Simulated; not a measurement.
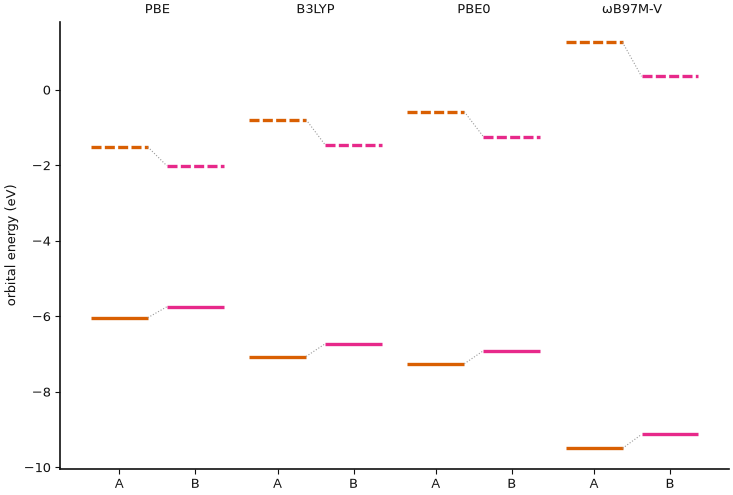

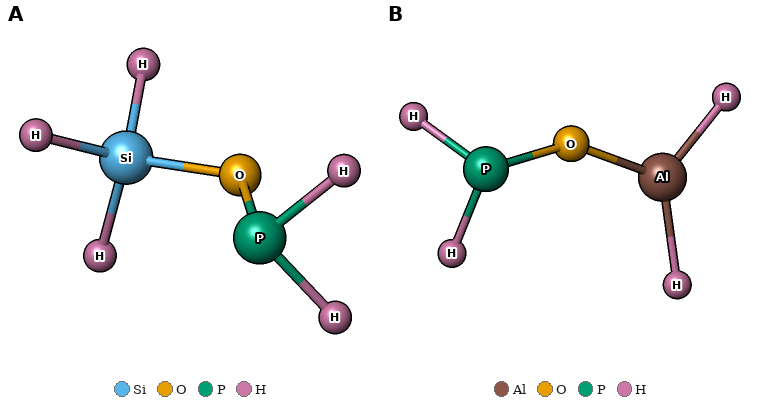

One change: A, SiPH₅O (SMILES [SiH3]OP), becomes B, AlPH₄O (SMILES [AlH2][O]P). SiH₃ on O is replaced by AlH₂. HOMO (solid) and LUMO (dashed) computed in def2-TZVPP at PBE0-D4/def2-TZVP geometries, both minima by their frequencies, gas phase. Empty levels above zero depend strongly on the basis.

Q: What does the change do to HOMO and LUMO?

A: PBE: the HOMO rises by 0.29 eV, the LUMO falls by 0.50 eV, and the separation goes from 4.52 to 3.74 eV. B3LYP: the HOMO rises by 0.33 eV, the LUMO falls by 0.67 eV, and the separation goes from 6.28 to 5.28 eV. PBE0: the HOMO rises by 0.34 eV, the LUMO falls by 0.66 eV, and the separation goes from 6.68 to 5.68 eV. ωB97M-V: the HOMO rises by 0.37 eV, the LUMO falls by 0.90 eV, and the separation goes from 10.75 to 9.48 eV.

Q: Do the functionals agree on the effect?

A: They agree on the direction for both levels; the HOMO shift lies between 0.29 and 0.37 eV and the LUMO shift between −0.90 and −0.50 eV, while the separations themselves differ by up to 6.2 eV between functionals.
